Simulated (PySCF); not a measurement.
# C₇H₇NSi: what the fields show

```xyz
16

C     3.6747   -0.4523   -0.4029
C     2.7130   -0.1534    0.2438
C     1.5432    0.2160    1.0021
Si    0.2123    1.0028   -0.1168
C    -1.4882    1.1978    0.6966
C    -2.0703    0.2800   -0.0973
C    -3.3957   -0.1754   -0.1000
N    -4.4775   -0.5621   -0.1043
C    -0.9831   -0.2131   -1.0261
H     4.5284   -0.7222   -0.9484
H     1.1465   -0.6707    1.5021
H     1.8363    0.9266    1.7776
H     0.7250    2.1229   -0.9040
H    -1.9691    1.7662    1.4755
H    -1.2014   -0.0033   -2.0716
H    -0.8017   -1.2834   -0.9378
```

Geometry: GFN2-xTB.

Theory: PBE0/pcSseg-1, SCF density, gas phase, non-relativistic in PySCF.

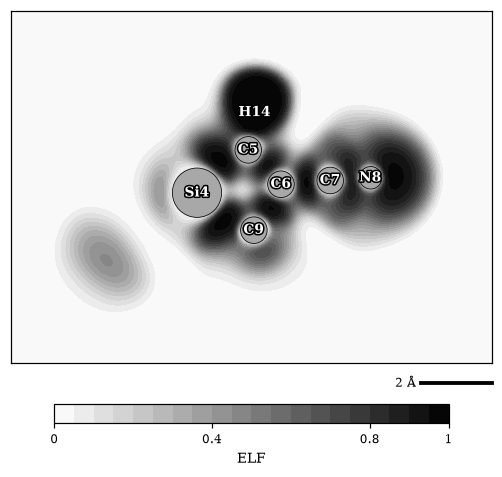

Figure 1. Electron localisation function on the plane of atoms C6, C5 and H14. Grey discs cover the atomic cores.

**Interpret the plot.**

Atoms in the plane: Si, C, N and H. C–N (1.15 Å): the ELF peaks at about 0.90 between the atoms: a short, multiple covalent bond. C–Si (1.90 Å): the ELF peaks at about 0.95 between the atoms (a covalent bond). C–H (1.08 Å): the ELF climbs to about 1 towards the hydrogen, as it does in any bond to H; an ordinary covalent bond to hydrogen. C–C (1.35 Å): the ELF peaks at about 0.90 between the atoms; localised, covalent bonding. The ELF also peaks beside N8, away from the bonds: lone-pair regions.

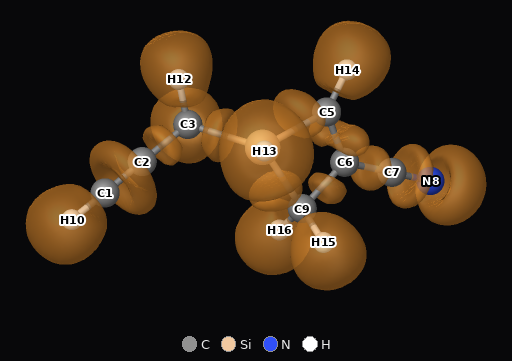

Figure 2. Isosurface of the ELF at 0.8 (orange), seen at a tilt. Core shells and regions of very low density are left out.

**What do the ELF domains correspond to?**

At this value the surface marks out five regions between bonded C–C atoms (shared pairs), one region between bonded C–N atoms (shared pairs), three regions between bonded C–Si atoms (shared pairs), seven regions around hydrogen nuclei and one lobe on N, pointing away from the bonds (lone pairs). Along the contacts the grid gives the following. C–C (1.20 Å): the ELF peaks at about 0.85 between the atoms: a multiple bond.

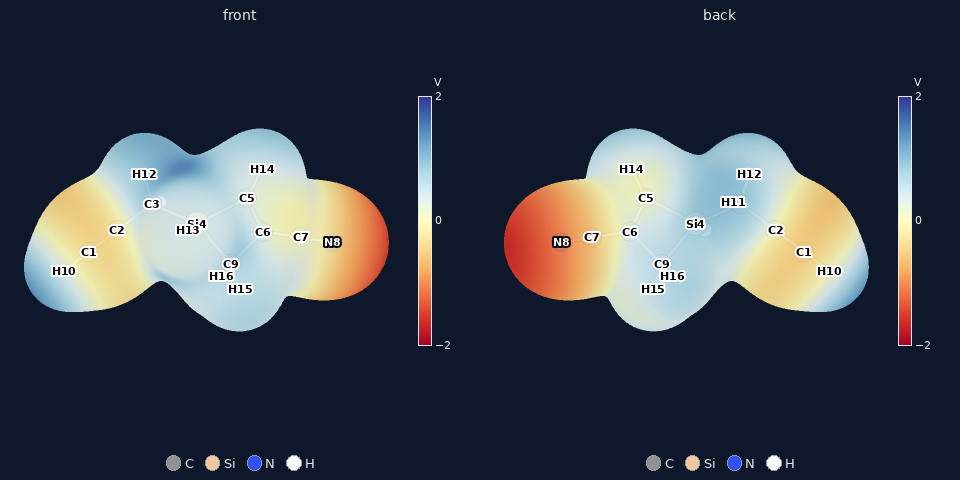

Figure 3. The molecular electrostatic potential painted on the density surface at 0.001 e/bohr³, seen from the front and from behind; red is negative and blue positive.

**Which sites attract a positive test charge, and which a negative one?**

A positive charge is drawn to the negative regions and a negative charge to the positive ones. The most negative region (about −1.6 V) lies over N8, the most positive (about +1.4 V) over Si4. N8 is a likely acceptor of a hydrogen bond.

**How polar is the molecule by this calculation?**

Its dipole moment is 4.02 D.

Cost: the PBE0/pcSseg-1 NMR shielding run behind this (16 atoms in its input) took 2.3 min on one thread of Intel Xeon at 2.5 GHz, with a peak memory of 0.85 GiB. The host was shared with other jobs.
